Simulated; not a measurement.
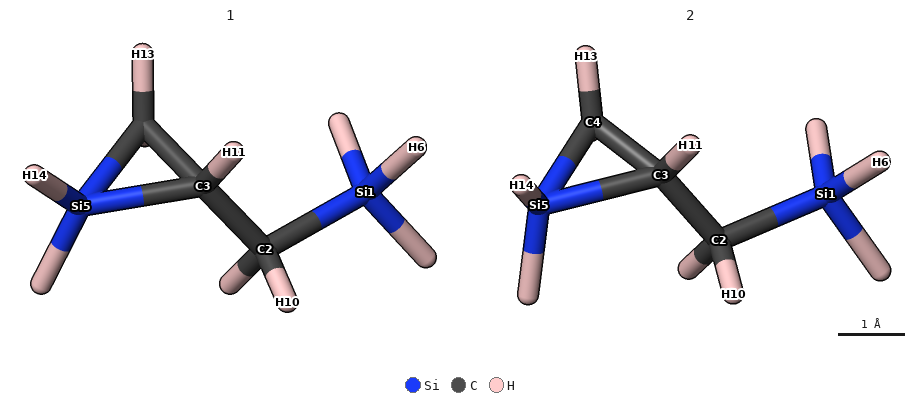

Two geometries of C3H10Si2 (coarse preliminary run), drawn at one scale. One is the start of a relaxation, the other its converged end. Style: stick. Shown at a tilt.

All numbers below come from RKS PBE-D4/def2-SVP. Set-up: force threshold 0.03 eV/Å; at most 200 steps.

Question: Which geometry has the lower energy?

Answer: Structure 1 is the relaxed one. The start comes from a force field. The energy falls by 73.3 kJ/mol in 6 accepted moves (7 points after the start). Largest force component: 3.6 eV/Å at the start, 0.025 eV/Å at the end. The line search rejected the trial step at point 3 of the run, counted from 0. The largest moves after the best rigid fit, 0.45 Å, are those of H atoms. By element the largest moves are H 0.45 Å, C 0.23 Å, Si 0.09 Å. Among the contacts that change: C–Si 1.784 → 1.879 Å, C–H 1.023 → 1.103 Å, H–Si 1.436 → 1.507 Å, C–C 1.476 → 1.546 Å. Among the angles between lasting bonds that change: C–Si–H 105.7° → 120.1°, C–Si–H 106.3° → 118.3°, C–C–C 125.8° → 118.9°. The run took of the order of 50 core-seconds on a shared host.
